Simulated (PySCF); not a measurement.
**C$_{7}$H$_{5}$O$_{2}$Re (charge +2, triplet): density, localisation and related maps**

The calculation's input:

```
mol = gto.M(atom='''
Re     0.00000    -0.21666    -0.14971
C      0.00000     1.13558     1.57100
C     -1.18214     0.31139     1.74901
C     -0.72688    -1.01137     1.94181
C      0.72688    -1.01137     1.94181
C      1.18214     0.31139     1.74901
H      0.00000     2.21869     1.38627
H     -2.22175     0.65336     1.73663
H     -1.36080    -1.89938     2.05171
H      1.36080    -1.89938     2.05171
H      2.22175     0.65336     1.73663
C      1.48062     0.09602    -1.55112
O      2.33722     0.28118    -2.26257
C     -1.48062     0.09602    -1.55112
O     -2.33722     0.28118    -2.26257''',
    basis={'Re': 'def2-SVP', 'C': 'def2-SVP', 'H': 'def2-SVP', 'O': 'def2-SVP'},
    ecp={'Re': 'def2-SVP'},
    charge=2, spin=2)
mf = dft.UKS(mol, xc='R2SCAN')
mf.grids.atom_grid = (75, 302)  # f atoms: at least (60, 302), unpruned
mf = mf.density_fit()  # Re def2-universal-JKFIT, C def2-universal-JKFIT, H def2-universal-JKFIT, O def2-universal-JKFIT
mf.conv_tol = 1e-09; mf.max_cycle = 55
mf.kernel(dm0)
```

Launched as:

```sh
OMP_NUM_THREADS=4 python run.py
```

Core potentials replace the inner electrons of Re.

Method: UKS r2SCAN, Re def2-SVP with ECP60, C def2-SVP, H def2-SVP, O def2-SVP; non-relativistic Hamiltonian with scalar-relativistic core potentials where named; density fitting (PySCF 2.14.0).

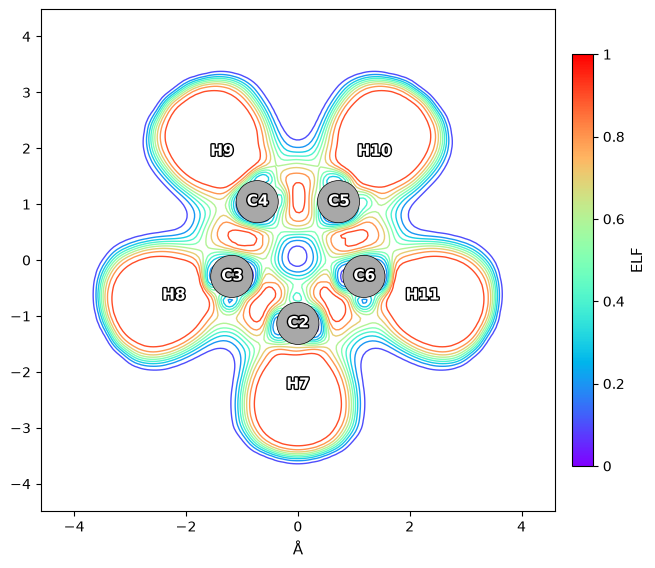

Figure 1. Electron localisation function on the plane of atoms C5, C4 and H9. Grey discs cover the atomic cores.

Q: Read the bonding off the picture.

A:
- Atoms in the plane: C and H.
- C–C (1.41 Å): the ELF peaks at about 0.95 between the atoms: localised, covalent bonding.
- C–H (1.09 Å): the ELF climbs to about 1 towards the hydrogen, as it does in any bond to H (a covalent bond by its length).
- C–C (1.45 Å): the ELF peaks at about 0.95 between the atoms; a covalent bond.

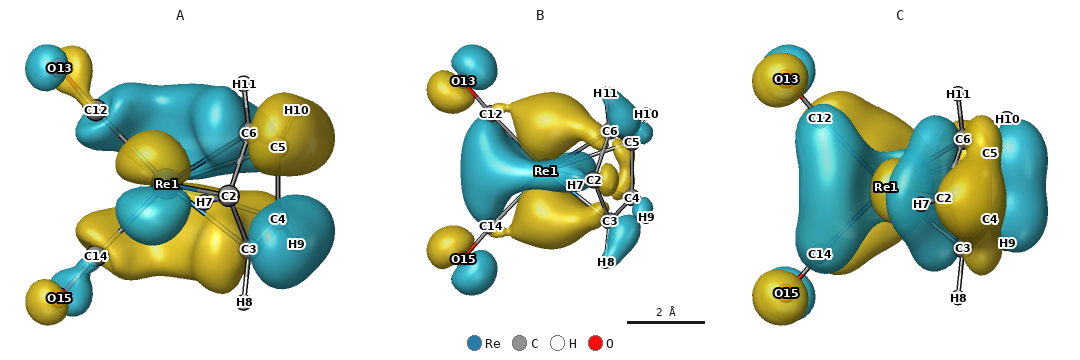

Figure 2. Three frontier orbitals at ±0.08 Å⁻³ᐟ² (yellow and cyan are the two phases), in no order.

Q: Order the three orbitals by energy and name them. All are α orbitals.

A: A is the HOMO−1 (α) (−17.32 eV). It lies mainly on Re1 (about 45 %), C3 (about 10 %), C6 (about 10 %), C4 (about 10 %) and C5 (about 10 %). B is the HOMO (α) (−17.00 eV). It lies mainly on Re1 (about 60 %), C12 (about 5 %), C14 (about 5 %), O13 (about 5 %) and O15 (about 5 %). C is the LUMO (α) (−14.57 eV). It lies mainly on Re1 (about 40 %), C2 (about 10 %), C12 (about 10 %), C14 (about 10 %), C4 (about 5 %) and C5 (about 5 %).

Q: What is the gap between the highest occupied and lowest empty α orbitals?

A: 2.43 eV between the orbital energies.

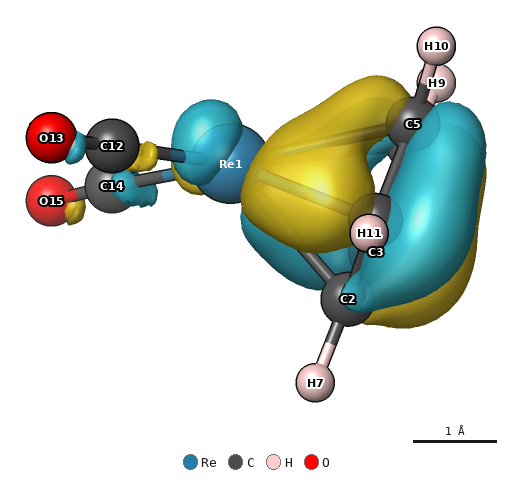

Figure 3. The HOMO−1 (β) at ±0.15 Å⁻³ᐟ² (yellow and cyan are the two phases), seen from one side.

Q: What is the character of this orbital?

A: Its weight (Hirshfeld) is mainly on C3 (about 20 %), C6 (about 20 %), Re1 (about 15 %), C4 (about 10 %) and C5 (about 10 %). Its energy is −17.53 eV.

Time and hardware: the PySCF run behind this (15 atoms in its input) needed 3.9 min of wall time on 4 threads of Arm Neoverse V2. The host was shared with other jobs.
